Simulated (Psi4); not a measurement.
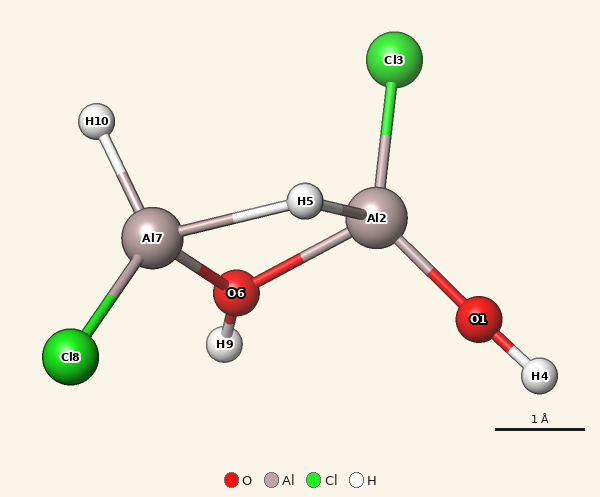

Fig. 1: The input geometry (ball-and-stick view, seen at a tilt; atoms are numbered from 1 in the order of the input). Sticks mark near contacts.

Interaction calculation of Al2H4Cl2O2 (part 1 of 2)

Al2H4Cl2O2, computed with SAPT0/jun-cc-pV(D+d)Z, RHF (Psi4 1.11).

The geometry comes from this level: GFN2-xTB.

Input file (job.in)
```
memory 1600 mb

molecule m {
  0 1
  O     -2.222260     0.025860    -0.583690
  Al    -0.992810    -0.058830     0.495170
  Cl    -1.147140    -0.646460     2.426740
  H     -2.938110     0.132770    -1.190220
  H     -0.012330     1.328040     0.373550
  --
  0 1
  O      0.451510    -0.885040    -0.352200
  Al     1.593850     0.432570    -0.037940
  Cl     2.530860     1.262410    -1.624060
  H      0.455830    -1.731260    -0.802550
  H      2.280610     0.139930     1.295200
  symmetry c1
  no_reorient
  no_com
}

set {
  basis jun-cc-pV(D+d)Z
  scf_type df
  freeze_core true
}

energy_value, wavefunction = energy('sapt0', return_wfn=True)
```

Run as:
```bash
psi4 -i job.in -o job.out -n 1
```

Log
```
Psi4 1.11 release

   => Loading Basis Set <=

    Name: JUN-CC-PV(D+D)Z
    Role: ORBITAL
    Keyword: BASIS

   => Loading Basis Set <=

    Name: JUN-CC-PV(D+D)Z
    Role: ORBITAL
    Keyword: BASIS

  //>>>>>>>>>>>>>>>>>>>>>>>>>>>>>>>>>>>//
  //              Dimer HF             //
  //<<<<<<<<<<<<<<<<<<<<<<<<<<<<<<<<<<<//

   => Loading Basis Set <=

    Name: JUN-CC-PV(D+D)Z
    Role: ORBITAL
    Keyword: BASIS

         ---------------------------------------------------------
                                   SCF
                              RHF Reference
                        1 Threads,   1525 MiB Core
         ---------------------------------------------------------

  ==> Geometry <==

    Molecular point group: c1
    Full point group: C1

    Geometry (in Angstrom), charge = 0, multiplicity = 1:

       Center              X                  Y                   Z               Mass
    ------------   -----------------  -----------------  -----------------  -----------------
         O           -2.222260000000     0.025860000000    -0.583690000000    15.994914619570
         AL          -0.992810000000    -0.058830000000     0.495170000000    26.981538530000
         CL          -1.147140000000    -0.646460000000     2.426740000000    34.968852682000
         H           -2.938110000000     0.132770000000    -1.190220000000     1.007825032230
         H           -0.012330000000     1.328040000000     0.373550000000     1.007825032230
         O            0.451510000000    -0.885040000000    -0.352200000000    15.994914619570
         AL           1.593850000000     0.432570000000    -0.037940000000    26.981538530000
         CL           2.530860000000     1.262410000000    -1.624060000000    34.968852682000
         H            0.455830000000    -1.731260000000    -0.802550000000     1.007825032230
         H            2.280610000000     0.139930000000     1.295200000000     1.007825032230

  Running in c1 symmetry.

  Rotational constants: A =      0.09507  B =      0.02329  C =      0.02007 [cm^-1]
  Rotational constants: A =   2850.02607  B =    698.17122  C =    601.68310 [MHz]
  Nuclear repulsion =  495.429568947900918

  Charge       = 0
  Multiplicity = 1
  Electrons    = 80
  Nalpha       = 40
  Nbeta        = 40

  ==> Algorithm <==

  SCF Algorithm Type is DF.
  DIIS enabled.
  MOM disabled.
  Fractional occupation disabled.
  Guess Type is SAD.
  Energy threshold   = 1.00e-08
  Density threshold  = 1.00e-08
  Integral threshold = 1.00e-12

  ==> Primary Basis <==

  Basis Set: JUN-CC-PV(D+D)Z
    Blend: JUN-CC-PV(D+D)Z
    Number of shells: 72
    Number of basis functions: 164
    Number of Cartesian functions: 174
    Spherical Harmonics?: true
    Max angular momentum: 2

   => Loading Basis Set <=

    Name: (JUN-CC-PV(D+D)Z AUX)
    Role: JKFIT
    Keyword: DF_BASIS_SCF

  ==> Integral Setup <==

  DFHelper Memory: AOs need 0.146 GiB; user supplied 1.118 GiB.
  SCF_SUBTYPE=INCORE selected. In-core MEM_DF algorithm will be used.
  Using in-core AOs.

  ==> MemDFJK: Density-Fitted J/K Matrices <==

    J tasked:                   Yes
    K tasked:                   Yes
    wK tasked:                   No
    Memory [MiB]:              1144
    Algorithm:                 Core
    Schwarz Cutoff:           1E-12
    Mask sparsity (%):       6.1868
    Fitting Condition:        1E-10

   => Auxiliary Basis Set <=

  Basis Set: (JUN-CC-PV(D+D)Z AUX)
    Blend: JUN-CC-PVDZ-JKFIT
    Number of shells: 246
    Number of basis functions: 734
    Number of Cartesian functions: 842
    Spherical Harmonics?: true
    Max angular momentum: 3

  Minimum eigenvalue in the overlap matrix is 7.2093641247E-04.
  Reciprocal condition number of the overlap matrix is 8.4127244157E-05.
    Using symmetric orthogonalization.

  ==> Pre-Iterations <==

  SCF Guess: Superposition of Atomic Densities via on-the-fly atomic UHF (no occupation information).

   -------------------------
    Irrep   Nso     Nmo
   -------------------------
     A        164     164
   -------------------------
    Total     164     164
   -------------------------

  ==> Iterations <==

                           Total Energy        Delta E     RMS |[F,P]|

   @DF-RHF iter SAD: -1554.17504254689038   -1.55418e+03   0.00000e+00
   @DF-RHF iter   1: -1555.02278165829557   -8.47739e-01   4.30624e-03 DIIS/ADIIS
   @DF-RHF iter   2: -1555.15236762859786   -1.29586e-01   2.73088e-03 DIIS/ADIIS
   @DF-RHF iter   3: -1555.22357183945587   -7.12042e-02   2.44060e-04 DIIS/ADIIS
   @DF-RHF iter   4: -1555.22459686082334   -1.02502e-03   6.21033e-05 DIIS
   @DF-RHF iter   5: -1555.22467405510542   -7.71943e-05   1.61783e-05 DIIS
   @DF-RHF iter   6: -1555.22467947072300   -5.41562e-06   6.63769e-06 DIIS
   @DF-RHF iter   7: -1555.22468043272761   -9.62005e-07   1.56126e-06 DIIS
   @DF-RHF iter   8: -1555.22468050806492   -7.53373e-08   3.70011e-07 DIIS
   @DF-RHF iter   9: -1555.22468051272040   -4.65548e-09   8.59941e-08 DIIS
   @DF-RHF iter  10: -1555.22468051291412   -1.93722e-10   2.40216e-08 DIIS
   @DF-RHF iter  11: -1555.22468051293458   -2.04636e-11   4.97099e-09 DIIS
  Energy and wave function converged.

  ==> Post-Iterations <==

    Orbital Energies [Eh]
    ---------------------

    Doubly Occupied:

       1A   -104.818089     2A   -104.810405     3A    -58.528029
       4A    -58.521174     5A    -20.626485     6A    -20.547229
       7A    -10.549314     8A    -10.541447     9A     -8.016248
      10A     -8.014062    11A     -8.013945    12A     -8.008415
      13A     -8.006212    14A     -8.006157    15A     -4.936992
      16A     -4.933072    17A     -3.253930    18A     -3.253093
      19A     -3.252372    20A     -3.249416    21A     -3.247864
      22A     -3.246101    23A     -1.405750    24A     -1.319613
      25A     -1.091964    26A     -1.084063    27A     -0.806740
      28A     -0.740267    29A     -0.658064    30A     -0.605668
      31A     -0.582029    32A     -0.546428    33A     -0.533102
      34A     -0.509815    35A     -0.495601    36A     -0.485007
      37A     -0.474517    38A     -0.466682    39A     -0.460885
      40A     -0.440057

    Virtual:

      41A      0.023427    42A      0.028037    43A      0.037172
      44A      0.043013    45A      0.047151    46A      0.052331
      47A      0.057437    48A      0.095125    49A      0.110239
      50A      0.120157    51A      0.138208    52A      0.141830
      53A      0.149156    54A      0.156815    55A      0.169774
      56A      0.174072    57A      0.177785    58A      0.185592
      59A      0.198221    60A      0.210972    61A      0.222405
      62A      0.231652    63A      0.233738    64A      0.251667
      65A      0.255428    66A      0.271136    67A      0.280657
      68A      0.302724    69A      0.309729    70A      0.326744
      71A      0.328346    72A      0.374596    73A      0.382027
      74A      0.396476    75A      0.412467    76A      0.421647
      77A      0.455737    78A      0.459889    79A      0.477623
      80A      0.488064    81A      0.507163    82A      0.514123
      83A      0.534266    84A      0.537905    85A      0.560032
      86A      0.592634    87A      0.617251    88A      0.656432
      89A      0.684611    90A      0.731758    91A      0.758238
      92A      0.830442    93A      0.910197    94A      0.916509
      95A      0.925875    96A      0.928537    97A      0.929068
      98A      0.932499    99A      0.948468   100A      0.975667
     101A      0.999833   102A      1.014401   103A      1.028786
     104A      1.043931   105A      1.067246   106A      1.089884
     107A      1.106110   108A      1.130632   109A      1.181678
     110A      1.222961   111A      1.247315   112A      1.275171
     113A      1.401894   114A      1.431160   115A      1.441818
     116A      1.454789   117A      1.515629   118A      1.533201
     119A      1.579942   120A      1.616298   121A      1.676191
     122A      1.730317   123A      1.812297   124A      1.838780
     125A      1.868304   126A      1.949459   127A      1.959462
     128A      1.989276   129A      2.051280   130A      2.089462
     131A      2.247933   132A      2.302175   133A      2.419044
     134A      2.434706   135A      2.438620   136A      2.471916
     137A      2.491599   138A      2.513535   139A      2.523648
     140A      2.606010   141A      2.638504   142A      2.644319
     143A      2.690491   144A      2.894081   145A      2.986410
     146A      2.993759   147A      3.057461   148A      3.150513
     149A      3.227022   150A      3.309048   151A      3.327711
     152A      3.359359   153A      4.093814   154A      4.217691
     155A      5.790005   156A      5.793553   157A      5.802017
     158A      5.805247   159A      5.843503   160A      5.854132
     161A      5.869173   162A      5.887258   163A      5.992123
     164A      5.996537

    Final Occupation by Irrep:
              A
    DOCC [    40 ]
    NA   [    40 ]
    NB   [    40 ]

  @DF-RHF Final Energy: -1555.22468051293458

   => Energetics <=

    Nuclear Repulsion Energy =            495.4295689479009184
    One-Electron Energy =               -3143.1358958124346827
    Two-Electron Energy =                1092.4816463515992382
    Total Energy =                      -1555.2246805129345830

Computation Completed

Properties will be evaluated at   0.000000,   0.000000,   0.000000 [a0]

Properties computed using the SCF density matrix

 Multipole Moments:

 ------------------------------------------------------------------------------------
     Multipole            Electronic (a.u.)      Nuclear  (a.u.)        Total (a.u.)
 ------------------------------------------------------------------------------------

 L = 1.  Multiply by 2.5417464519 to convert [e a0] to [Debye]
 Dipole X            :        -32.4668676           32.0436324           -0.4232352
 Dipole Y            :        -16.3702840           15.7335007           -0.6367833
 Dipole Z            :        -23.1216712           22.2579691           -0.8637021
 Magnitude           :                                                    1.1535174

 ------------------------------------------------------------------------------------

	total time  =          5 seconds =       0.08 minutes

  //>>>>>>>>>>>>>>>>>>>>>>>>>>>>>>>>>>>//
  //            Monomer A HF           //
  //<<<<<<<<<<<<<<<<<<<<<<<<<<<<<<<<<<<//

  ==> Geometry <==

    Molecular point group: c1
    Full point group: C1

    Geometry (in Angstrom), charge = 0, multiplicity = 1:

       Center              X                  Y                   Z               Mass
    ------------   -----------------  -----------------  -----------------  -----------------
         O           -2.222260000000     0.025860000000    -0.583690000000    15.994914619570
         AL          -0.992810000000    -0.058830000000     0.495170000000    26.981538530000
         CL          -1.147140000000    -0.646460000000     2.426740000000    34.968852682000
         H           -2.938110000000     0.132770000000    -1.190220000000     1.007825032230
         H           -0.012330000000     1.328040000000     0.373550000000     1.007825032230
      Gh(O)           0.451510000000    -0.885040000000    -0.352200000000    15.994914619570
      Gh(AL)          1.593850000000     0.432570000000    -0.037940000000    26.981538530000
      Gh(CL)          2.530860000000     1.262410000000    -1.624060000000    34.968852682000
      Gh(H)           0.455830000000    -1.731260000000    -0.802550000000     1.007825032230
      Gh(H)           2.280610000000     0.139930000000     1.295200000000     1.007825032230

  Running in c1 symmetry.

  Rotational constants: A =      0.09507  B =      0.02329  C =      0.02007 [cm^-1]
  Rotational constants: A =   2850.02607  B =    698.17122  C =    601.68310 [MHz]
  Nuclear repulsion =  131.395565591389186

  Charge       = 0
  Multiplicity = 1
  Electrons    = 40
  Nalpha       = 20
  Nbeta        = 20

  ==> Iterations <==

                           Total Energy        Delta E     RMS |[F,P]|

   @DF-RHF iter SAD:  -776.70775948095923   -7.76708e+02   0.00000e+00
   @DF-RHF iter   1:  -777.45137976134868   -7.43620e-01   3.27165e-03 DIIS/ADIIS
   @DF-RHF iter   2:  -777.51703659572217   -6.56568e-02   2.22680e-03 DIIS/ADIIS
   @DF-RHF iter   3:  -777.56479639232646   -4.77598e-02   1.58980e-04 DIIS/ADIIS
   @DF-RHF iter   4:  -777.56522945501058   -4.33063e-04   4.24719e-05 DIIS
   @DF-RHF iter   5:  -777.56526971470601   -4.02597e-05   9.76699e-06 DIIS
   @DF-RHF iter   6:  -777.56527298163053   -3.26692e-06   2.75725e-06 DIIS
   @DF-RHF iter   7:  -777.56527330204631   -3.20416e-07   7.22351e-07 DIIS
   @DF-RHF iter   8:  -777.56527332206133   -2.00150e-08   1.91893e-07 DIIS
   @DF-RHF iter   9:  -777.56527332328699   -1.22566e-09   5.07899e-08 DIIS
   @DF-RHF iter  10:  -777.56527332341227   -1.25283e-10   1.13334e-08 DIIS
   @DF-RHF iter  11:  -777.56527332341670   -4.43379e-12   2.45357e-09 DIIS
  Energy and wave function converged.

  ==> Post-Iterations <==

    Final Occupation by Irrep:
              A
    DOCC [    20 ]
    NA   [    20 ]
    NB   [    20 ]

  @DF-RHF Final Energy:  -777.56527332341670

   => Energetics <=

    Nuclear Repulsion Energy =            131.3955655913891860
    One-Electron Energy =               -1339.2133161641463630
    Two-Electron Energy =                 430.2524772493404157
    Total Energy =                       -777.5652733234167044

Computation Completed

Properties will be evaluated at   0.000000,   0.000000,   0.000000 [a0]

Properties computed using the SCF density matrix

 Multipole Moments:

 ------------------------------------------------------------------------------------
     Multipole            Electronic (a.u.)      Nuclear  (a.u.)        Total (a.u.)
```

The Psi4 run behind this (10 atoms in its input) took 24 s on one thread of AMD EPYC 7B13 (Zen 3). The host was shared with other jobs.
